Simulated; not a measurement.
# GdGaH: one candidate of a structure search

Aim: relax a trial structure of GdGaH and see where it ends.

Program: an electronic-structure code. Level of theory: DFT PBE, scalar-relativistic, plane waves, PAW. These are calculated values, not measurements.

## Step 1: The system as given

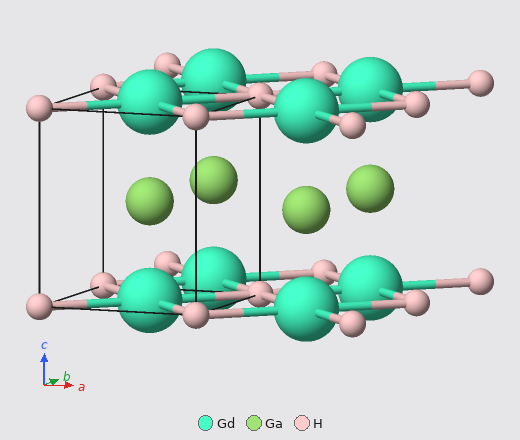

The starting structure, seen slightly off an axis (gadolinium teal, gallium green, hydrogen pink). 2×2×1 cells are drawn. Atoms on the faces are drawn again on the opposite ones.

Coordinates:

```
CELL_PARAMETERS angstrom
3.77516 0.00000 0.00000
0.00000 3.77516 0.00000
0.00000 0.00000 4.46845
ATOMIC_POSITIONS crystal
Gd 0.50000 0.50000 0.00000
Ga 0.50000 0.50000 0.50000
H 0.00000 0.00000 0.00000
```

A structure generator made this guess: random cell by space group and Wyckoff sites (P4/mmm, No. 123). Its size is a rough estimate.

## Step 2: Probe: one point on a coarse mesh

input.yaml

```yaml
crystal:
  lattice:
    - [3.7751599, 0.0, 0.0]
    - [0.0, 3.7751599, 0.0]
    - [0.0, 0.0, 4.46845212]
  atoms:
    - { symbol: Gd, position: [0.5, 0.5, 0.0], spin: 7.0 }
    - { symbol: Ga, position: [0.5, 0.5, 0.5] }
    - { symbol: H, position: [0.0, 0.0, 0.0] }
basis:
  ecutwfc: 420
kpoints:
  mp_grid: { grid: [4, 4, 4] }
hamiltonian:
  xc: pbe
scf:
  occupations: { method: gaussian, width: 0.1 }
  lower_state_search: "off"
output:
  forces: true
  stress: true
  eigenvalues: true
  populations: true
magnetization:
  spin_polarized: true
```

Command:

```bash
$ dft run input.yaml --threads 1 --pin off --max-ram 2048MiB --backend cpu --events-out ev --progress --plain --runs-dir out
```

What it wrote (excerpt; [...] marks lines left out):

```text
[...]
SCF converged after 16 iterations
Magnetization: 7.1125 μB (19.5563 up, 12.4437 down)
Absolute magnetization: 7.2845 μB (∫|ρ↑−ρ↓|, with the PAW one-centre terms)
Spin contamination: 0.0748 ħ² per cell (⟨S²⟩ above its minimum at these occupations)
Per-site moments (μB) at R_I (Å): [(6.723741312187706, 0.9216182497500002), (0.005374077019502671, 0.9216182497500002), (-0.02252471666373015, 1.1011444807083306)]
Free energy (F): -13126.973394 eV
[...]
E sigma→0 (E₀):  -13126.970178 eV
Entropy (-TS):   -0.006432 eV (-2.144 meV/atom)
Fermi energy:    8.265087 eV
[...]
--- Forces (eV/Å), atoms counted from 1 ---
  atom   1  Gd    -0.00000000    -0.00000000    -0.00000000
  atom   2  Ga     0.00000000    -0.00000000    -0.00000000
  atom   3  H     -0.00000000     0.00000000     0.00000000
[...]
--- Stress (GPa, compression-positive) ---
       -8.948062       0.000000       0.000000
        0.000000      -8.948062      -0.000000
        0.000000      -0.000000      75.592203
  P = ⅓ Tr σ = 19.2320 GPa (192.320 kbar)
--- Band table (eV; the first three rows and the last of 36) ---
  k-point 0 ↑: bands = ["-36.7666", "-14.8673", "-14.0856", "-14.0856", "-7.0464", "-6.7860", "-6.7860", "-6.4337", "-6.3980", "0.9763", "3.8976", "3.9485", "3.9485", "3.9529", "3.9662", "3.9662", "3.9989", "4.3030", "8.2784", "11.0699", "11.0699", "11.4893", "12.2492", "12.2492"]
[...]
--- Löwdin populations: 3 sites ---
  site symbol       q [e]    m [muB]
     0     Gd     17.8530     7.2357
     1     Ga     12.9003    -0.0746
     2      H      1.1991    -0.0515
  spilling = 0.001486 (of n_electrons = 32.000000)
```

Run time: 11 s. Hardware: 1 thread of Arm Neoverse N1, shared host; peak memory 0.34 GiB.

Per atom:

| atom | moment in the atom's sphere (μB) | Löwdin electrons |
| --- | --- | --- |
| Gd1 | 6.72 | 17.85 |
| Ga2 | 0.01 | 12.90 |
| H3 | -0.02 | 1.20 |

Read-out: pressure 19.2 GPa, largest force 0.00 eV/Å, gap on this mesh none (metal). A cheap, loose relaxation comes first.

## Step 3: A loose first relaxation

input.yaml, as its differences from that of step 2:

```diff
@@ -25 +25,6 @@
   spin_polarized: true
+relax:
+  adjacent_minimum: "off"
+  f_tol: 0.04
+  max_steps: 70
+  cell: { stress_tol: 0.4 }
```

Command:

```bash
$ dft run input.yaml --threads 1 --pin off --max-ram 2048MiB --backend cpu --events-out ev --progress --plain --runs-dir out
```

What it wrote:

```text
Warning: RAYON_NUM_THREADS=1 ignored (pool sized by the plan → 1); use --threads N
Gd: projections on atomic orbitals take those of the free atom [Kr 4d10] 4f7 5s2 5p6 5d1 6s2, of charge +0.00 (hamiltonian.pseudopotentials.projection_atoms); the dataset's partial waves leave at most 2.5e-4 of an orbital's norm unspanned inside its sphere
Engine: dft, aarch64-unknown-linux-gnu
Pseudopotentials: kind: paw
Pseudopotential: Gd, paw, valence charge 18, recommended cutoff 420 eV (normal), Gd.paw
Pseudopotential: Ga, paw, valence charge 13, recommended cutoff 420 eV (normal), Ga.paw
Pseudopotential: H, paw, valence charge 1, recommended cutoff 420 eV (normal), H.paw
Functional definition: PBE
  parameter kappa = 0.804
  parameter beta = 0.06672455060314922
  exchange = pbe_x(kappa = kappa, mu = beta*pi^2/3)
  correlation = pbe_c(beta = beta)
Crystal: 3 atoms, lattice volume = 63.684 Å³
Basis set: ecut = 420 eV, 1223 PW (Γ), exchange–correlation on 54×54×60 points (8 copies of the dense FFT grid, shifted against one another)
Bands: 24, of which v1, the nominal top of the filled ones, is band 16 counted from 1 (15 counted from 0)
Symmetry: 16 space group operations
Space group: P4/mmm (ITA 123), of the structure as read, at distance tolerance 4.0e-5 Å
Magnetic group: BNS 123.339 (UNI 999), of the structure as read, at distance tolerance 4.0e-5 Å
k-points: 18 of 64
Non-local potential: Gd, projectors of the file, l = 0: 3, l = 1: 2, l = 2: 2, l = 3: 3
Non-local potential: Ga, projectors of the file, l = 0: 2, l = 1: 2, l = 2: 3, l = 3: 1
Non-local potential: H, projectors of the file, l = 0: 2, l = 1: 1
PAW form: soft (Blöchl's): semilocal exchange-correlation on the pseudo side does not see the compensation charge
PAW one-centre angular grid: Gd, 590 points (default); XC on 64 Gauss nodes
PAW one-centre angular grid: Ga, 590 points (default); XC on 64 Gauss nodes
PAW one-centre angular grid: H, 110 points (default); XC on 64 Gauss nodes
Initial density: superposition of atomic densities (chi_scale 0.1, normalization cell, long waves kept (reshape's long-wave potential 0.01 eV rms))
Starting moments: Σ|m| = 7 μB on 1 of 3 sites
Initial wavefunctions: pseudopotential atomic-orbital guess
Functional: x = pbe(κ = 0.804, μ = 0.2195149727645171), c = pbe(β = 0.06672455060314922)
SCF iter   1: F=—  HF=-13125.051891 eV  |F-HF|=—  |Δ(HF+E_count)|=         —  Δρ=1.67e-1 (↑1.67e-1 ↓1.46e-1)  dr2=3.31e0  dr2_m=1.37e1  M=7.079 μB ∫|m|=7.153 μB  β_m=1.00  ethr=3.10e-3  ⟨swp⟩=5.1  Hψ=3596  notcnv=0
preconditioner: auto → Kerker (q_TF=auto, 2.433 Å⁻¹)  [metal: Δε(μ)=0.005 eV  Ē_g=11.668 eV  σ=0.100 eV  W_gap=0.03  n_scr=18 (ndim 8)  ℏωp=25.5 eV  f_vac=0.000  D(μ)=7.49/eV (n_scr^D=98)]
spin=Collinear: Kerker preconditioning applied to the charge; magnetization (m = ρ↑ − ρ↓) channel mixes plain (no charge-response kernel on spin).
SCF iter   2: F=—  HF=-13123.116817 eV  |F-HF|=—  |Δ(HF+E_count)|=    1.94e0  Δρ=7.61e-2 (↑2.69e-2 ↓7.61e-2)  dr2=1.85e0  dr2_m=1.23e0  M=7.185 μB ∫|m|=7.341 μB  β_m=1.00  ethr=3.10e-3  ⟨swp⟩=3.7  Hψ=2238  notcnv=0  defer=56
SCF iter   3: F=—  HF=-13123.683728 eV  |F-HF|=—  |Δ(HF+E_count)|=   5.67e-1  Δρ=1.71e-2 (↑1.64e-2 ↓1.71e-2)  dr2=6.19e-1  dr2_m=2.63e-2  M=6.968 μB ∫|m|=7.083 μB  β_m=0.30  ethr=3.10e-3  ⟨swp⟩=3.1  Hψ=1718  notcnv=0  defer=31
SCF iter   4: F=—  HF=-13125.447661 eV  |F-HF|=—  |Δ(HF+E_count)|=    1.76e0  Δρ=6.95e-3 (↑6.95e-3 ↓4.72e-3)  dr2=6.02e-2  dr2_m=7.03e-3  M=7.009 μB ∫|m|=7.139 μB  β_m=1.00  ethr=1.94e-3  ⟨swp⟩=2.4  Hψ=1841  notcnv=0  defer=38
SCF iter   5: F=—  HF=-13126.225492 eV  |F-HF|=—  |Δ(HF+E_count)|=   7.78e-1  Δρ=1.45e-2 (↑3.69e-3 ↓1.45e-2)  dr2=9.95e-2  dr2_m=4.10e-2  M=7.097 μB ∫|m|=7.262 μB  β_m=1.00  ethr=1.88e-4  ⟨swp⟩=2.6  Hψ=1798  notcnv=0  defer=38
SCF iter   6: F=—  HF=-13126.509487 eV  |F-HF|=—  |Δ(HF+E_count)|=   2.84e-1  Δρ=3.11e-3 (↑3.11e-3 ↓2.83e-3)  dr2=2.37e-2  dr2_m=5.09e-5  M=7.098 μB ∫|m|=7.267 μB  β_m=0.30  ethr=1.88e-4  ⟨swp⟩=2.0  Hψ=1499  notcnv=0  defer=33
SCF iter   7: F=—  HF=-13126.740957 eV  |F-HF|=—  |Δ(HF+E_count)|=   2.31e-1  Δρ=1.98e-3 (↑9.12e-4 ↓1.98e-3)  dr2=1.23e-3  dr2_m=9.44e-4  M=7.082 μB ∫|m|=7.243 μB  β_m=0.30  ethr=7.40e-5  ⟨swp⟩=2.0  Hψ=1518  notcnv=0  defer=33
Mixer restart at iter 7: flushing history
spin-set hold released at iteration 7 (site moments contracting): the magnetisation degrees of freedom join the quasi-Newton model from the next iteration; the mixer history was flushed
SCF iter   8: F=—  HF=-13126.855800 eV  |F-HF|=—  |Δ(HF+E_count)|=   1.15e-1  Δρ=8.85e-4 (↑8.85e-4 ↓7.50e-4)  dr2=1.27e-3  dr2_m=1.20e-4  M=7.095 μB ∫|m|=7.263 μB  β_m=0.65  ethr=3.84e-6  ⟨swp⟩=2.1  Hψ=1668  notcnv=0  defer=33
SCF iter   9: F=—  HF=-13126.991681 eV  |F-HF|=—  |Δ(HF+E_count)|=   1.36e-1  Δρ=9.20e-3 (↑2.37e-3 ↓9.20e-3)  dr2=7.57e-2  dr2_m=7.30e-3  M=7.063 μB ∫|m|=7.212 μB  β_m=0.45  ethr=3.84e-6  ⟨swp⟩=3.4  Hψ=2097  notcnv=0  defer=33
SCF iter  10: F=—  HF=-13126.973837 eV  |F-HF|=—  |Δ(HF+E_count)|=   1.78e-2  Δρ=1.26e-3 (↑3.18e-4 ↓1.26e-3)  dr2=1.26e-3  dr2_m=2.04e-4  M=7.112 μB ∫|m|=7.285 μB  β_m=0.59  ethr=3.84e-6  ⟨swp⟩=3.1  Hψ=2038  notcnv=0  defer=34
SCF iter  11: F=—  HF=-13126.973766 eV  |F-HF|=—  |Δ(HF+E_count)|=   7.12e-5  Δρ=6.67e-4 (↑2.47e-4 ↓6.67e-4)  dr2=4.66e-4  dr2_m=4.15e-5  M=7.113 μB ∫|m|=7.286 μB  β_m=0.70  ethr=3.84e-6  ⟨swp⟩=1.0  Hψ=858  notcnv=0  defer=34
SCF iter  12: F=—  HF=-13126.973713 eV  |F-HF|=—  |Δ(HF+E_count)|=   5.37e-5  Δρ=6.71e-5 (↑6.71e-5 ↓5.78e-5)  dr2=1.18e-5  dr2_m=6.06e-7  M=7.112 μB ∫|m|=7.284 μB  β_m=0.85  ethr=1.46e-6  ⟨swp⟩=2.2  Hψ=1285  notcnv=0  defer=34
SCF iter  13: F=—  HF=-13126.973394 eV  |F-HF|=—  |Δ(HF+E_count)|=   3.18e-4  Δρ=7.10e-5 (↑3.96e-5 ↓7.10e-5)  dr2=7.19e-6  dr2_m=4.53e-7  M=7.112 μB ∫|m|=7.284 μB  β_m=0.78  ethr=3.68e-8  ⟨swp⟩=2.0  Hψ=1426  notcnv=0  defer=34
SCF iter  14: F=—  HF=-13126.973394 eV  |F-HF|=—  |Δ(HF+E_count)|=   8.77e-8  Δρ=3.91e-5 (↑1.97e-5 ↓3.91e-5)  dr2=3.13e-6  dr2_m=1.33e-7  M=7.113 μB ∫|m|=7.284 μB  β_m=0.76  ethr=2.25e-8  ⟨swp⟩=2.1  Hψ=1254  notcnv=0  defer=34
SCF iter  15: F=—  HF=-13126.973394 eV  |F-HF|=—  |Δ(HF+E_count)|=   4.36e-8  Δρ=9.72e-6 (↑6.66e-6 ↓9.72e-6)  dr2=2.65e-7  dr2_m=1.70e-8  M=7.113 μB ∫|m|=7.284 μB  β_m=0.88  ethr=9.78e-9  ⟨swp⟩=2.0  Hψ=1252  notcnv=0  defer=34
SCF iter  16: F=-13126.973394 eV  HF=-13126.973394 eV  |F-HF|=2.13e-9  |Δ(HF+E_count)|=   2.33e-7  Δρ=6.41e-6 (↑3.63e-6 ↓6.41e-6)  dr2=5.58e-8  dr2_m=5.76e-9  M=7.113 μB ∫|m|=7.284 μB  ethr=3.13e-10  ⟨swp⟩=8.5  Hψ=3749  notcnv=0
SCF 1 converged in 16 iterations: F = -13126.973394 eV  dr2 = 5.58e-8
relax step   1: F+E_penalty+E_count = -13126.97339442 eV  Δ(F+E_penalty+E_count) = +0.000e0 eV  max|allowed force component| = 3.708e-28 eV/Å  Δτ_max = 0.0000 Å  P = +19.232 GPa  Ω = 63.684 Å³  (16 SCF iters, dr2 threshold 1.00e-7 eV, accepted)
[... from here on, the SCF cycles and remarks between the steps are left out ...]
relax step   2: F+E_penalty+E_count = -13128.22521509 eV  Δ(F+E_penalty+E_count) = -1.252e0 eV  max|allowed force component| = 7.553e-29 eV/Å  Δτ_max = 0.0000 Å  P = +10.996 GPa  Ω = 65.768 Å³  energy of the carried Pulay correction = -8.399e-4 eV  (8 SCF iters, dr2 threshold 3.00e-7 eV, accepted)
relax step   3: F+E_penalty+E_count = -13129.15463347 eV  Δ(F+E_penalty+E_count) = -9.294e-1 eV  max|allowed force component| = 9.442e-30 eV/Å  Δτ_max = 0.0000 Å  P = +6.138 GPa  Ω = 66.402 Å³  energy of the carried Pulay correction = -1.157e-3 eV  (12 SCF iters, dr2 threshold 3.00e-7 eV, accepted)
relax step   4: F+E_penalty+E_count = -13129.87932225 eV  Δ(F+E_penalty+E_count) = -7.247e-1 eV  max|allowed force component| = 1.696e-29 eV/Å  Δτ_max = 0.0000 Å  P = +2.985 GPa  Ω = 65.985 Å³  energy of the carried Pulay correction = -1.105e-3 eV  (10 SCF iters, dr2 threshold 3.00e-7 eV, accepted)
relax step   5: F+E_penalty+E_count = -13130.47819566 eV  Δ(F+E_penalty+E_count) = -5.989e-1 eV  max|allowed force component| = 2.646e-30 eV/Å  Δτ_max = 0.0000 Å  P = +1.229 GPa  Ω = 64.179 Å³  energy of the carried Pulay correction = -5.538e-4 eV  (12 SCF iters, dr2 threshold 3.00e-7 eV, accepted)
relax step   6: F+E_penalty+E_count = -13130.93995664 eV  Δ(F+E_penalty+E_count) = -4.618e-1 eV  max|allowed force component| = 5.267e-30 eV/Å  Δτ_max = 0.0000 Å  P = +0.368 GPa  Ω = 61.220 Å³  energy of the carried Pulay correction = +4.509e-4 eV  (11 SCF iters, dr2 threshold 3.00e-7 eV, accepted)
relax step   7: F+E_penalty+E_count = -13131.09464721 eV  Δ(F+E_penalty+E_count) = -1.547e-1 eV  max|allowed force component| = 2.544e-29 eV/Å  Δτ_max = 0.0000 Å  P = -1.798 GPa  Ω = 61.011 Å³  energy of the carried Pulay correction = +4.320e-4 eV  (9 SCF iters, dr2 threshold 3.00e-7 eV, accepted)
relax step   8: F+E_penalty+E_count = -13131.09513036 eV  Δ(F+E_penalty+E_count) = -4.832e-4 eV  max|allowed force component| = 2.301e-29 eV/Å  Δτ_max = 0.0000 Å  P = +2.853 GPa  Ω = 55.609 Å³  energy of the carried Pulay correction = +2.600e-3 eV  (12 SCF iters, dr2 threshold 3.00e-7 eV, rejected (line search))
relax step   9: F+E_penalty+E_count = -13131.12237304 eV  Δ(F+E_penalty+E_count) = -2.773e-2 eV  max|allowed force component| = 3.648e-30 eV/Å  Δτ_max = 0.0000 Å  P = -0.208 GPa  Ω = 58.638 Å³  energy of the carried Pulay correction = +1.350e-3 eV  (13 SCF iters, accepted)
relax step  10: F+E_penalty+E_count = -13131.26365316 eV  Δ(F+E_penalty+E_count) = -1.413e-1 eV  max|allowed force component| = 1.570e-30 eV/Å  Δτ_max = 0.0000 Å  P = +2.396 GPa  Ω = 58.638 Å³  stress off target by 7.16e0 GPa  SCF on the basis re-selected at this cell (its energy is not comparable with the rows above)  (9 SCF iters)
relax step  11: F+E_penalty+E_count = -13131.30125853 eV  Δ(F+E_penalty+E_count) = -3.761e-2 eV  max|allowed force component| = 3.673e-30 eV/Å  Δτ_max = 0.0000 Å  P = +1.304 GPa  Ω = 59.814 Å³  energy of the carried Pulay correction = -4.883e-4 eV  (7 SCF iters, dr2 threshold 3.00e-7 eV, accepted)
relax step  12: F+E_penalty+E_count = -13131.31671440 eV  Δ(F+E_penalty+E_count) = -1.546e-2 eV  max|allowed force component| = 5.234e-30 eV/Å  Δτ_max = 0.0000 Å  P = -0.172 GPa  Ω = 61.789 Å³  energy of the carried Pulay correction = -1.284e-3 eV  (9 SCF iters, dr2 threshold 3.00e-7 eV, accepted)
relax step  13: F+E_penalty+E_count = -13131.31712956 eV  Δ(F+E_penalty+E_count) = -4.152e-4 eV  max|allowed force component| = 1.056e-30 eV/Å  Δτ_max = 0.0000 Å  P = -0.017 GPa  Ω = 61.556 Å³  energy of the carried Pulay correction = -1.192e-3 eV  (6 SCF iters, dr2 threshold 3.00e-7 eV, accepted)
relax step  14: F+E_penalty+E_count = -13131.31865691 eV  Δ(F+E_penalty+E_count) = -1.527e-3 eV  max|allowed force component| = 3.685e-30 eV/Å  Δτ_max = 0.0000 Å  P = +0.003 GPa  Ω = 61.556 Å³  stress off target by 1.09e-2 GPa  SCF on the basis re-selected at this cell (its energy is not comparable with the rows above)  (8 SCF iters)
basis re-selected at this cell: Δ(F+E_penalty+E_count) = -1.527e-3 eV, ΔP = +0.020 GPa vs the last step (what re-selecting the basis moved, of the pressure what is left beyond the Pulay correction that the steps carried, after the strain that the cell walked since its last selection, with what the two solves' SCF thresholds leave and, on support functions, any second-order correction that the steps lacked; it is no measure of the basis error at this ecutwfc). The dense FFT grid was sized anew with the basis: this SCF ran on 24×24×45 points, the steps before it on 24×24×40, so part of this shift can come from that change (see relax.cell in the input reference). This SCF's stress stands 1.09e-2 GPa from its target on what of the cell is left free (relax.cell.stress_tol is 4.00e-1 GPa) and its largest allowed force component is 3.69e-30 eV/Å (relax.f_tol is 4.00e-2 eV/Å): within both
SCF converged after 8 iterations
Magnetization: 7.3471 μB (19.6735 up, 12.3265 down)
Absolute magnetization: 7.5311 μB (∫|ρ↑−ρ↓|, with the PAW one-centre terms)
Spin contamination: 0.0667 ħ² per cell (⟨S²⟩ above its minimum at these occupations)
Per-site moments (μB) at R_I (Å): [(6.856333085781072, 0.9297701733783439), (-0.044764179418047875, 1.2494912307027282), (0.016721798475404615, 0.9297701733783439)]
Free energy (F): -13131.318657 eV
Harris-Foulkes:  -13131.318657 eV  (|F-HF|=1.64e-11)
Internal energy: -13131.310982 eV  (E = F + TS)
E sigma→0 (E₀):  -13131.314819 eV
Entropy (-TS):   -0.007675 eV (-2.558 meV/atom)
Fermi energy:    9.230624 eV
--- Per-component energies (eV) ---
  E_band       = -127.762234
  E_kinetic    = 532.502252
  E_local      = -4339.623796  (includes V_loc(G=0)·N_el)
  E_nonlocal   = 711.959122
  E_hartree    = 1899.598664
  E_xc         = -311.687844
  E_vxc        = -322.694919  (∫ρ·V_xc dr)
  E_paw        = -8434.824415  (= ΣΔE_a)
  E_vpaw       = -509.101327  (= ΣTr[D̂ρ^β])
  E_aug_tail   = -0.001285  (compensation charges beyond the density's cutoff)
  E_ewald      = -3189.233678
  E_smearing   = -0.007675  (= −TS)
  E_closure    = 0.000000  (closes the sum)
  Σ components = -13131.318657   (vs F -13131.318657, Δ=0.00e0)
--- Forces (eV/Å), atoms counted from 1 ---
  atom   1  Gd     0.00000000     0.00000000     0.00000000
  atom   2  Ga     0.00000000    -0.00000000     0.00000000
  atom   3  H     -0.00000000    -0.00000000     0.00000000
  max |Σ_I F_I| component: 7.88e-30 eV/Å
--- Stress (GPa, compression-positive) ---
        0.009684      -0.000000      -0.000000
       -0.000000       0.009684       0.000000
       -0.000000       0.000000      -0.010907
  P = ⅓ Tr σ = 0.0028 GPa (0.028 kbar)
--- Band table (eV; the first three rows and the last of 36) ---
  k-point 0 ↑: bands = ["-36.2008", "-13.6017", "-13.1793", "-13.1793", "-5.6738", "-5.5893", "-5.5272", "-5.5107", "-5.5107", "1.2861", "2.9552", "4.3291", "4.3584", "4.3584", "4.4027", "4.4873", "4.5091", "4.5091", "7.8254", "7.9636", "11.9325", "13.2068", "13.2068", "14.9596"]
  k-point 1 ↑: bands = ["-36.2007", "-13.6059", "-13.1794", "-13.1794", "-5.6738", "-5.5807", "-5.5272", "-5.5102", "-5.5102", "1.5386", "2.7570", "4.3290", "4.3584", "4.3584", "4.4089", "4.4873", "4.5100", "4.5100", "7.3605", "7.8276", "12.7569", "12.9977", "12.9977", "14.9598"]
  k-point 2 ↑: bands = ["-36.2007", "-13.6101", "-13.1794", "-13.1794", "-5.6738", "-5.5721", "-5.5272", "-5.5097", "-5.5097", "2.0349", "2.3120", "4.3290", "4.3584", "4.3584", "4.4159", "4.4873", "4.5108", "4.5108", "6.8906", "7.8298", "12.8302", "12.8302", "13.4329", "14.9600"]
  k-point 17 ↓: bands = ["-32.8277", "-11.7735", "-11.7735", "-11.0369", "-5.6327", "-5.5616", "-5.5616", "-5.5013", "-5.4896", "3.2215", "6.8596", "8.5989", "8.5989", "9.4336", "9.5472", "9.5472", "9.6660", "9.6660", "9.8026", "9.8496", "10.1301", "12.6260", "12.6260", "13.4617"]
--- Relaxed structure (12 steps of the walk, 11 accepted, 2 SCFs on fresh bases) ---
  F+E_penalty+E_count = -13131.31865691 eV   max|allowed force component| = 3.685e-30 eV/Å   (the final SCF, on the basis selected at the relaxed cell)
  cell:  # Å, volume = 61.5563 Å³
    - [3.187620822016092, 1.2559835954186436e-33, 2.1506831845497705e-33]
    - [1.9842549440645613e-33, 3.187620822016092, -1.8193893171036416e-33]
    - [5.778196959531827e-33, -3.877543135246097e-33, 6.0581393003768635]
  atoms:
    - { symbol: Gd, position: [0.5, 0.5, -9.109386898554797e-36] }
    - { symbol: Ga, position: [0.5, 0.5, 0.5] }
    - { symbol: H, position: [-3.015780767104495e-35, 2.4214676933007936e-35, 7.309952270631585e-36] }
--- Löwdin populations: 3 sites ---
  site symbol       q [e]    m [muB]
     0     Gd     17.6421     7.4658
     1     Ga     13.1682    -0.1084
     2      H      1.1595    -0.0098
  spilling = 0.000944 (of n_electrons = 32.000000)
```

Run time: 2 min. Hardware: 1 thread of Arm Neoverse N1, shared host; peak memory 0.35 GiB.

The steps of the relaxation:

| step | E - E(step 1) (eV/cell) | largest force component (eV/Å) | pressure (GPa) | volume (Å³) |
| --- | --- | --- | --- | --- |
| 1 | 0.0000 | 0.0000 | 19.23 | 63.68 |
| 2 | -1.2518 | 0.0000 | 11.00 | 65.77 |
| 3 | -2.1812 | 0.0000 | 6.14 | 66.40 |
| 4 | -2.9059 | 0.0000 | 2.98 | 65.99 |
| 5 | -3.5048 | 0.0000 | 1.23 | 64.18 |
| 6 | -3.9666 | 0.0000 | 0.37 | 61.22 |
| 7 | -4.1213 | 0.0000 | -1.80 | 61.01 |
| 8 | -4.1217 | 0.0000 | 2.85 | 55.61 |
| 9 | -4.1490 | 0.0000 | -0.21 | 58.64 |
| 10 | -4.2903 | 0.0000 | 2.40 | 58.64 |
| 11 | -4.3279 | 0.0000 | 1.30 | 59.81 |
| 12 | -4.3433 | 0.0000 | -0.17 | 61.79 |
| 13 | -4.3437 | 0.0000 | -0.02 | 61.56 |
| 14 | -4.3453 | 0.0000 | 0.00 | 61.56 |

Step 1 is the start. Steps 10, 14 each repeat the geometry before them on a plane-wave basis chosen anew, so the energy can jump there without any move. Step 8 was tried and not accepted.

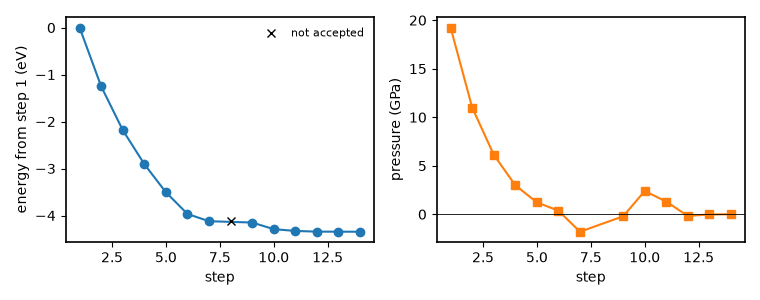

Energy and pressure along the relaxation.

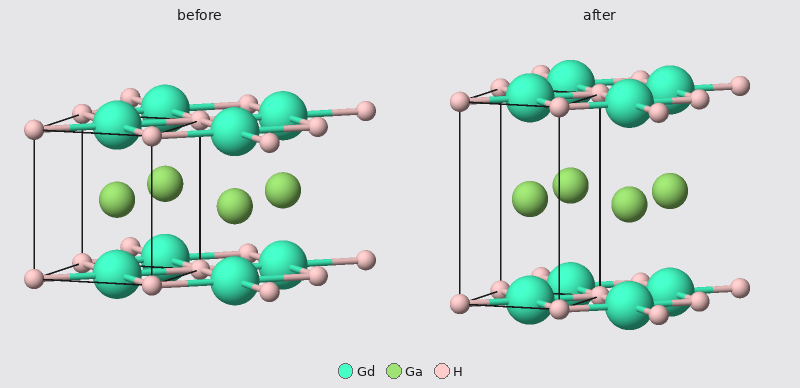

The structure before (left) and after (right) the relaxation, drawn at the same scale.

|  | before | after | change |
| --- | --- | --- | --- |
| a (Å) | 3.775 | 3.188 | -15.6 % |
| b (Å) | 3.775 | 3.188 | -15.6 % |
| c (Å) | 4.468 | 6.058 | +35.6 % |
| volume (Å³/atom) | 21.23 | 20.52 | -3.3 % |
| shortest distance (Å) | 2.234 | 2.254 | +0.9 % |
| space group (0.01 Å) | P4/mmm | P4/mmm | same |

The run keeps the 16 symmetry operations of the start, so it could not have lowered the symmetry.

By site:

| atom | moment in the atom's sphere (μB) | Löwdin electrons |
| --- | --- | --- |
| Gd1 | 6.86 | 17.64 |
| Ga2 | -0.04 | 13.17 |
| H3 | 0.02 | 1.16 |

[end of part 1 of 2]
